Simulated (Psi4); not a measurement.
GeH$_{2}$F: single-point calculation

GeH$_{2}$F, multiplicity 4, computed with DSD-PBEP86/cc-pVTZ, UKS (Psi4 1.11).

The geometry is that of the parent species in another charge or spin state. The geometry comes from this level: PBE0-D4/def2-TZVP.

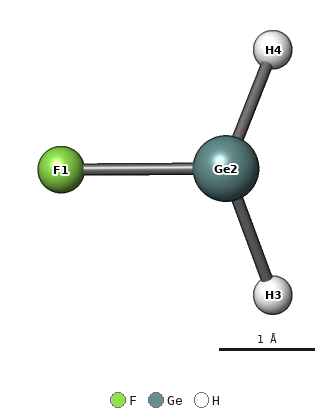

Fig. 1: The input geometry (ball-and-stick view, seen at a tilt; atoms are numbered from 1 in the order of the input). Sticks mark near contacts. Bond lengths as drawn: F–Ge 1.75 Å and Ge–H 1.55 Å.

Input file (fgeh2.dat):
```
memory 1600 MB

molecule {
  0 4
  F      0.138200    -0.585400     1.442000
  Ge     0.305700    -0.223200    -0.257100
  H     -1.078800    -0.527800    -0.882000
  H      0.690400     1.276000    -0.323100
  symmetry c1
  no_reorient
  no_com
}

set globals {
  basis                cc-pVTZ
  reference            uks
  puream               true
  e_convergence        1e-09
  d_convergence        1e-08
  scf_type             pk
  dft_radial_points    99
  dft_spherical_points 590
  num_frozen_docc      10
  maxiter              200
}

result, w = energy('dsd-pbep86', return_wfn=True)
```

Command:
```bash
psi4 -n 1 fgeh2.dat fgeh2.out
```

The program's output:
```
Psi4 1.11 release

  Memory set to   1.490 GiB by Python driver.

   => Loading Basis Set <=

    Name: CC-PVTZ
    Role: ORBITAL
    Keyword: BASIS

         ---------------------------------------------------------
                                   SCF
                              UKS Reference
                        1 Threads,   1525 MiB Core
         ---------------------------------------------------------

  ==> Geometry <==

    Molecular point group: c1
    Full point group: C1

    Geometry (in Angstrom), charge = 0, multiplicity = 4:

       Center              X                  Y                   Z               Mass
    ------------   -----------------  -----------------  -----------------  -----------------
         F            0.138200000000    -0.585400000000     1.442000000000    18.998403162730
         GE           0.305700000000    -0.223200000000    -0.257100000000    73.921177761000
         H           -1.078800000000    -0.527800000000    -0.882000000000     1.007825032230
         H            0.690400000000     1.276000000000    -0.323100000000     1.007825032230

  Running in c1 symmetry.

  Rotational constants: A =      0.97441  B =      0.32175  C =      0.26782 [cm^-1]
  Rotational constants: A =  29212.09206  B =   9645.91425  C =   8028.89236 [MHz]
  Nuclear repulsion =  113.015982835607062

  Charge       = 0
  Multiplicity = 4
  Electrons    = 43
  Nalpha       = 23
  Nbeta        = 20

  ==> Algorithm <==

  SCF Algorithm Type is PK.
  DIIS enabled.
  MOM disabled.
  Fractional occupation disabled.
  Guess Type is SAD.
  Energy threshold   = 1.00e-09
  Density threshold  = 1.00e-08
  Integral threshold = 1.00e-12

  ==> Primary Basis <==

  Basis Set: CC-PVTZ
    Blend: CC-PVTZ
    Number of shells: 37
    Number of basis functions: 101
    Number of Cartesian functions: 114
    Spherical Harmonics?: true
    Max angular momentum: 3

  ==> DFT Potential <==

   => LibXC <=

    Version 7.1.2

   => Composite Functional: DSD-PBEP86 <=

    DSD-PBEP86 SCS Double Hybrid XC Functional (not dispersion corrected)

    Deriv               =              1
    GGA                 =           TRUE
    Meta                =          FALSE

    Exchange Hybrid     =           TRUE
    MP2 Hybrid          =           TRUE

   => Exchange Functionals <=

    0.2800     XC_GGA_X_PBE

   => Exact (HF) Exchange <=

    0.7200               HF

   => Correlation Functionals <=

    0.4400     XC_GGA_C_P86

   => MP2 Correlation <=

    MP2 SCS Hybrid      =           TRUE
    MP2 OS Alpha        =       0.510000
    MP2 SS Alpha        =       0.360000

   => LibXC Density Thresholds  <==

    XC_GGA_C_P86:  1.00E-15
    XC_GGA_X_PBE:  1.00E-15

   => Molecular Quadrature <=

    Radial Scheme          =       TREUTLER
    Pruning Scheme         =           NONE
    Nuclear Scheme         =       TREUTLER

    Blocking Scheme        =         OCTREE
    BS radius alpha        =              1
    Pruning alpha          =              1
    Radial Points          =             99
    Spherical Points       =            590
    Total Points           =         224179
    Total Blocks           =           1671
    Max Points             =            256
    Max Functions          =            101
    Weights Tolerance      =       1.00E-15

  ==> Integral Setup <==

  Using in-core PK algorithm.
   Calculation information:
      Number of atoms:                   4
      Number of AO shells:              37
      Number of primitives:            161
      Number of atomic orbitals:       114
      Number of basis functions:       101

      Integral cutoff                 1.00e-12
      Number of threads:                 1

  Performing in-core PK
  Using 26537952 doubles for integral storage.
  We computed 245649 shell quartets total.
  Whereas there are 247456 unique shell quartets.

  ==> DiskJK: Disk-Based J/K Matrices <==

    J tasked:                  Yes
    K tasked:                  Yes
    wK tasked:                  No
    Memory [MiB]:              793
    Schwarz Cutoff:          1E-12

  Cached 50.0% of DFT collocation blocks in 0.269 [GiB].

  Minimum eigenvalue in the overlap matrix is 3.0044942798E-03.
  Reciprocal condition number of the overlap matrix is 6.7906326250E-04.
    Using symmetric orthogonalization.

  ==> Pre-Iterations <==

  SCF Guess: Superposition of Atomic Densities via on-the-fly atomic UHF (no occupation information).

   -------------------------
    Irrep   Nso     Nmo
   -------------------------
     A        101     101
   -------------------------
    Total     101     101
   -------------------------

  ==> Iterations <==

                        Total Energy        Delta E     RMS |[F,P]|

   @UKS iter SAD: -2172.81884022409349   -2.17282e+03   0.00000e+00
   @UKS iter   1: -2175.57141589919229   -2.75258e+00   1.96704e-02 ADIIS/DIIS
   @UKS iter   2: -2175.93935890618422   -3.67943e-01   1.94000e-02 ADIIS/DIIS
   @UKS iter   3: -2176.62221892786101   -6.82860e-01   9.53832e-04 ADIIS/DIIS
   @UKS iter   4: -2176.62649810179619   -4.27917e-03   8.78412e-04 ADIIS/DIIS
   @UKS iter   5: -2176.62930819548819   -2.81009e-03   2.07511e-04 ADIIS/DIIS
   @UKS iter   6: -2176.63081798803614   -1.50979e-03   1.84517e-04 ADIIS/DIIS
   @UKS iter   7: -2176.63206443852141   -1.24645e-03   1.47460e-04 ADIIS/DIIS
   @UKS iter   8: -2176.63347188481703   -1.40745e-03   1.03050e-04 ADIIS/DIIS
   @UKS iter   9: -2176.63466161246333   -1.18973e-03   7.54850e-05 DIIS
   @UKS iter  10: -2176.63463319029779    2.84222e-05   4.84373e-05 DIIS
   @UKS iter  11: -2176.63473340126484   -1.00211e-04   2.45586e-05 DIIS
   @UKS iter  12: -2176.63475737520048   -2.39739e-05   1.43322e-05 DIIS
   @UKS iter  13: -2176.63477008847940   -1.27133e-05   4.72397e-06 DIIS
   @UKS iter  14: -2176.63477253449628   -2.44602e-06   3.00775e-06 DIIS
   @UKS iter  15: -2176.63477273493436   -2.00438e-07   8.10695e-07 DIIS
   @UKS iter  16: -2176.63477275185733   -1.69230e-08   2.50422e-07 DIIS
   @UKS iter  17: -2176.63477275241530   -5.57975e-10   4.88811e-08 DIIS
   @UKS iter  18: -2176.63477275246260   -4.72937e-11   1.85272e-08 DIIS
   @UKS iter  19: -2176.63477275246805   -5.45697e-12   3.79213e-09 DIIS
  Energy and wave function converged.

  ==> Post-Iterations <==

   Electrons on quadrature grid:
      Nalpha   =   23.0000000267 ; deviation = 2.667e-08
      Nbeta    =   20.0000000599 ; deviation = 5.989e-08
      Ntotal   =   43.0000000866 ; deviation = 8.656e-08

   @Spin Contamination Metric:   2.254762876E-02
   @S^2 Expected:                3.750000000E+00
   @S^2 Observed:                3.772547629E+00
   @S   Expected:                1.500000000E+00
   @S   Observed:                1.500000000E+00

    Orbital Energies [Eh]
    ---------------------

    Alpha Occupied:

       1A   -403.022914     2A    -51.372509     3A    -45.604193
       4A    -45.604125     5A    -45.602450     6A    -25.704252
       7A     -6.912575     8A     -4.956495     9A     -4.954204
      10A     -4.948589    11A     -1.560738    12A     -1.551973
      13A     -1.548649    14A     -1.544748    15A     -1.541293
      16A     -1.415066    17A     -0.765639    18A     -0.610967
      19A     -0.602258    20A     -0.559839    21A     -0.540422
      22A     -0.353880    23A     -0.151052

    Alpha Virtual:

      24A      0.063974    25A      0.079068    26A      0.159358
      27A      0.183149    28A      0.224785    29A      0.273093
      30A      0.276731    31A      0.286968    32A      0.331869
      33A      0.342251    34A      0.372737    35A      0.500387
      36A      0.558087    37A      0.680757    38A      0.788583
      39A      0.813626    40A      0.883310    41A      0.951041
      42A      0.992937    43A      1.016089    44A      1.096913
      45A      1.105710    46A      1.129956    47A      1.205459
      48A      1.219705    49A      1.229030    50A      1.264914
      51A      1.274900    52A      1.305990    53A      1.347602
      54A      1.415995    55A      1.429836    56A      1.503137
      57A      1.582464    58A      1.593413    59A      1.707728
      60A      1.815086    61A      2.025811    62A      2.226315
      63A      2.235164    64A      2.365942    65A      2.564370
      66A      2.592119    67A      2.804256    68A      2.861827
      69A      3.253066    70A      3.302830    71A      3.311975
      72A      3.335719    73A      3.414553    74A      3.522372
      75A      3.589651    76A      3.603114    77A      3.656624
      78A      3.870384    79A      3.925276    80A      3.962156
      81A      3.999123    82A      4.102660    83A      4.123369
      84A      4.690054    85A      4.706076    86A      5.008831
      87A      5.043495    88A      5.317879    89A      7.221644
      90A      7.222935    91A      7.223420    92A      7.231309
      93A      7.257266    94A      7.265526    95A      7.278378
      96A      8.689867    97A      8.703817    98A      8.898540
      99A      8.914415   100A      9.039637   101A     11.513544

    Beta Occupied:

       1A   -403.019804     2A    -51.369930     3A    -45.600879
       4A    -45.600664     5A    -45.598702     6A    -25.690977
       7A     -6.904784     8A     -4.948517     9A     -4.944647
      10A     -4.940754    11A     -1.548885    12A     -1.542824
      13A     -1.542064    14A     -1.538842    15A     -1.535876
      16A     -1.379855    17A     -0.652873    18A     -0.536690
      19A     -0.518436    20A     -0.499046

    Beta Virtual:

      21A     -0.211830    22A     -0.030282    23A      0.081037
      24A      0.111297    25A      0.140062    26A      0.200354
      27A      0.217504    28A      0.266550    29A      0.330300
      30A      0.336222    31A      0.343784    32A      0.392529
      33A      0.396636    34A      0.432828    35A      0.547421
      36A      0.619195    37A      0.743116    38A      0.844062
      39A      0.866971    40A      0.910751    41A      0.991719
      42A      1.033480    43A      1.043274    44A      1.122386
      45A      1.152251    46A      1.161800    47A      1.240066
      48A      1.256010    49A      1.272432    50A      1.302722
      51A      1.314800    52A      1.346820    53A      1.385526
      54A      1.456774    55A      1.463853    56A      1.531397
      57A      1.616637    58A      1.625394    59A      1.739478
      60A      1.860177    61A      2.056612    62A      2.238350
      63A      2.248530    64A      2.413167    65A      2.584062
      66A      2.609632    67A      2.869923    68A      2.901122
      69A      3.305746    70A      3.348509    71A      3.355483
      72A      3.383316    73A      3.457840    74A      3.575466
      75A      3.644533    76A      3.664586    77A      3.719519
      78A      3.930741    79A      3.988960    80A      4.021507
      81A      4.054975    82A      4.157112    83A      4.180486
      84A      4.733295    85A      4.749611    86A      5.022918
      87A      5.065859    88A      5.337870    89A      7.231274
      90A      7.231275    91A      7.234799    92A      7.241885
      93A      7.267617    94A      7.278351    95A      7.289538
      96A      8.710096    97A      8.724145    98A      8.916378
      99A      8.938139   100A      9.060904   101A     11.527513

    Final Occupation by Irrep:
              A
    DOCC [    20 ]
    SOCC [     3 ]
    NA   [    23 ]
    NB   [    20 ]

  @UKS Final Energy: -2176.63477275246805

   => Energetics <=

    Nuclear Repulsion Energy =            113.0159828356070619
    One-Electron Energy =               -3259.9942738971594736
    Two-Electron Energy =                 995.9171448492905938
    DFT Exchange-Correlation Energy =     -25.5736265402063303
    Empirical Dispersion Energy =           0.0000000000000000
    VV10 Nonlocal Energy =                  0.0000000000000000
    Total Energy =                      -2176.6347727524680522

  UHF NO Occupations:
  HONO-2 :   21  A 1.0000000
  HONO-1 :   22  A 1.0000000
  HONO-0 :   23  A 1.0000000
  LUNO+0 :   24  A 0.0096726
  LUNO+1 :   25  A 0.0007873
  LUNO+2 :   26  A 0.0005936
  LUNO+3 :   27  A 0.0000791

Computation Completed

Properties will be evaluated at   0.000000,   0.000000,   0.000000 [a0]

Properties computed using the SCF density matrix

 Multipole Moments:

 ------------------------------------------------------------------------------------
     Multipole            Electronic (a.u.)      Nuclear  (a.u.)        Total (a.u.)
 ------------------------------------------------------------------------------------

 L = 1.  Multiply by 2.5417464519 to convert [e a0] to [Debye]
 Dipole X            :        -20.4534361           20.1025286           -0.3509076
 Dipole Y            :         22.5743813          -22.0394979            0.5348835
 Dipole Z            :         -7.3166025            6.7004019           -0.6162005
 Magnitude           :                                                    0.8882227

 ------------------------------------------------------------------------------------

	total time  =         34 seconds =       0.57 minutes

   => Loading Basis Set <=

    Name: (CC-PVTZ AUX)
    Role: RIFIT
    Keyword: DF_BASIS_MP2

	 --------------------------------------------------------
	                          DF-MP2
	      2nd-Order Density-Fitted Moller-Plesset Theory
	              UMP2 Wavefunction,   1 Threads

	 --------------------------------------------------------

	 --------------------------------------------------------
	                 NBF =   101, NAUX =   307
	 --------------------------------------------------------
	   CLASS    FOCC     OCC    AOCC    AVIR     VIR    FVIR
	   ALPHA      10      23      13      78      78       0
	    BETA      10      20      10      81      81       0
	 --------------------------------------------------------

	-----------------------------------------------------------
	 ==================> DF-MP2 Energies <====================
	-----------------------------------------------------------
	 Reference Energy          =   -2176.6347727524680522 [Eh]
	 Singles Energy            =      -0.0000000000000000 [Eh]
	 Same-Spin Energy          =      -0.1410877858753857 [Eh]
	 Opposite-Spin Energy      =      -0.3504407003577883 [Eh]
	 Correlation Energy        =      -0.4915284862331741 [Eh]
	 Total Energy              =   -2177.1263012387012168 [Eh]
	-----------------------------------------------------------
	 ================> DF-SCS-MP2 Energies <==================
	-----------------------------------------------------------
	 SCS Same-Spin Scale       =       0.3600000000000000 [-]
	 SCS Opposite-Spin Scale   =       0.5100000000000000 [-]
	 SCS Same-Spin Energy      =      -0.0507916029151389 [Eh]
	 SCS Opposite-Spin Energy  =      -0.1787247571824720 [Eh]
	 SCS Correlation Energy    =      -0.4675581023878079 [Eh]
	 SCS Total Energy          =   -2177.1023308548560635 [Eh]
	-----------------------------------------------------------

    DSD-PBEP86 Energy Summary
    -------------------------
    DFT Reference Energy                  = -2176.6347727524680522
    Scaled MP2 Correlation                =    -0.2295163600976109
    @Final double-hybrid DFT total energy = -2176.8642891125655296

	total time  =          1 seconds =       0.02 minutes

    Psi4 run time: 0:00:35.18
```

Results in brief:

- outcome: converged
- total energy: −2176.864289 hartree
- SCF energy: −2176.634773 hartree
- basis functions: 101
- ⟨S²⟩: 3.773
- hardware: 1 thread of Intel Xeon (Sapphire Rapids), 64 GiB of memory available, shared host
- wall time: 36 s
- peak memory: 1.5 GiB
